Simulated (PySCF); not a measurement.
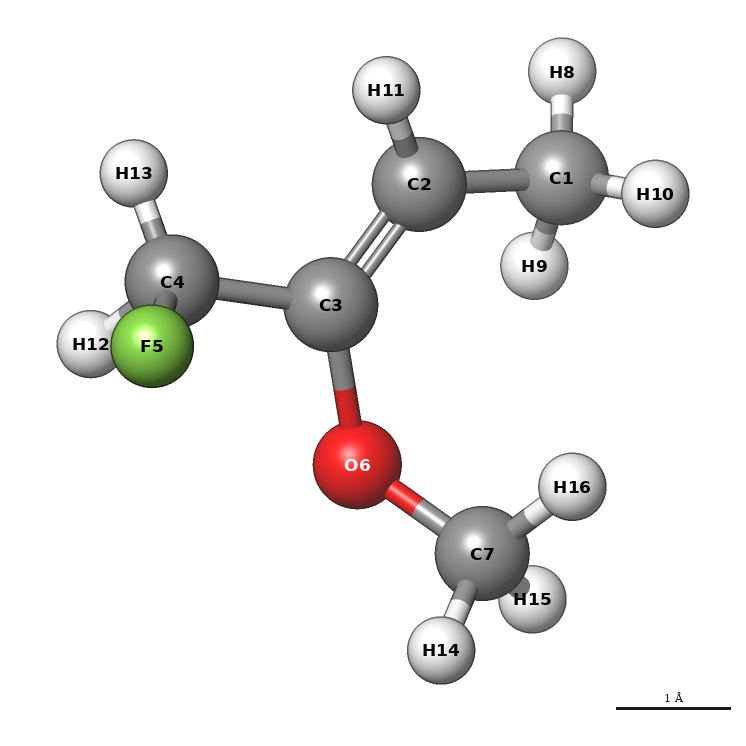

The view is orthographic, and the bar gives the scale. Geometry: a frame of a GFN2-xTB molecular-dynamics simulation, not a minimum.

Give an XYZ file in the frame of the picture: x to the right, y up, z towards the viewer, origin at the mean of the atomic positions.

```xyz
16
C5H9FO
C    1.43   1.29  -0.91
C    0.18   1.23  -0.05
C   -0.60   0.17   0.22
C   -1.99   0.37   0.74
F   -2.17  -0.19   2.02
O   -0.37  -1.23  -0.34
C    0.73  -2.01  -0.01
H    1.43   2.22  -1.42
H    1.19   0.51  -1.65
H    2.25   1.15  -0.29
H   -0.11   2.06   0.64
H   -2.71  -0.17   0.17
H   -2.33   1.32   0.64
H    0.37  -2.86   0.68
H    1.17  -2.42  -0.95
H    1.52  -1.43   0.52
```

Timing: the PBE0/pcSseg-1 NMR shielding run behind this (16 atoms in its input) took 46 s of wall time on one thread (processor not recorded).
